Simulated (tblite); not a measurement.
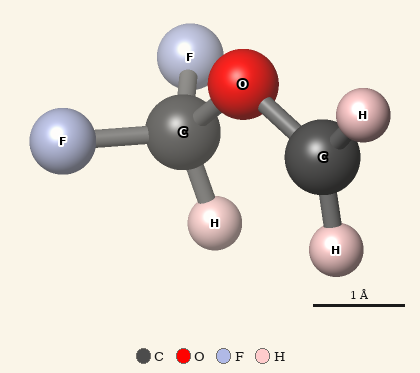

The structure (ball-and-stick view, seen at a tilt).

Run report: C2H3F2O, polarizability calculation

System: C2H3F2O, multiplicity 2.
Method: GFN2-xTB, U-SCC (tblite 0.8.0).

The geometry comes from this level: GFN2-xTB.

Log
```
E = -19.26674762 Eh
polarizability tensor (bohr^3)
     12.3986     -3.3330      1.9425
     -3.3330     20.0905     -0.3400
      1.9425     -0.3400     11.5210
principal values [ 9.589 12.984 21.437]  isotropic 14.670
```

This output came from the following input.

Input (run.py)
```python
# GFN2-xTB finite-field polarizability
import json
import numpy as np
from tblite.interface import Calculator
from tblite.library import ffi
from tblite.interface import symbols_to_numbers

symbols = list(map(str, np.loadtxt("geom.xyz", skiprows=2, usecols=0, dtype=str, ndmin=1)))
numbers = np.array(symbols_to_numbers(symbols))
positions = np.loadtxt("geom.xyz", skiprows=2, usecols=(1, 2, 3), ndmin=2) / 0.5291772

def dipole(field):
    calculator = Calculator("GFN2-xTB", numbers, positions, charge=0, uhf=1)
    calculator.set("verbosity", 0)
    calculator.set("accuracy", 0.01)
    calculator.add("spin-polarization", 1.0)
    calculator.add("electric-field", ffi.new("double[3]", list(field)))
    return calculator.singlepoint()

F = 0.001  # field step, atomic units
res = dipole([0.0, 0.0, 0.0])
alpha = np.array([(dipole(F * v).get('dipole') - dipole(-F * v).get('dipole')) / (2 * F) for v in np.eye(3)])
print(f"E = {res.get('energy'):.8f} Eh")
print("polarizability tensor (bohr^3)")
for row in alpha:
    print("".join(f"{v:12.4f}" for v in row))
w = np.linalg.eigvalsh((alpha + alpha.T) / 2)
print("principal values", np.round(w, 3), " isotropic %.3f" % w.mean())
out = {k: np.asarray(res.get(k)).tolist() for k in ("energy", "gradient", "charges", "dipole", "orbital-energies", "orbital-occupations")}
out.update(symbols=symbols, positions=(positions * 0.529177210903).tolist(), alpha=alpha.tolist())
json.dump(out, open("results.json", "w"))
```

File geom.xyz
```
8

C     -0.394400     1.317100     0.008110
O      0.394230     0.332790     0.541790
C      0.283620    -0.914450     0.040940
F      0.167370    -1.799150     1.049030
F      1.414810    -1.261030    -0.617660
H     -1.083430     1.095960    -0.781360
H     -0.215540     2.288240     0.410790
H     -0.566650    -1.059450    -0.651630
```

Command:
```bash
python run.py
```

Results in brief

```csv
quantity,value
outcome,converged
total energy,−19.266748 hartree
basis functions,23
largest force,0.157 eV/Å
dipole moment,3.27 D
hardware,"1 thread of Intel Xeon @ 2.70GHz, 189 GiB of memory available, shared host"
peak memory,0.068 GiB
```

Timing: the tblite run behind this (8 atoms in its input) took 0.21 s (wall time) on one thread of Intel Xeon at 2.7 GHz. The machine was shared, so the time is rough.
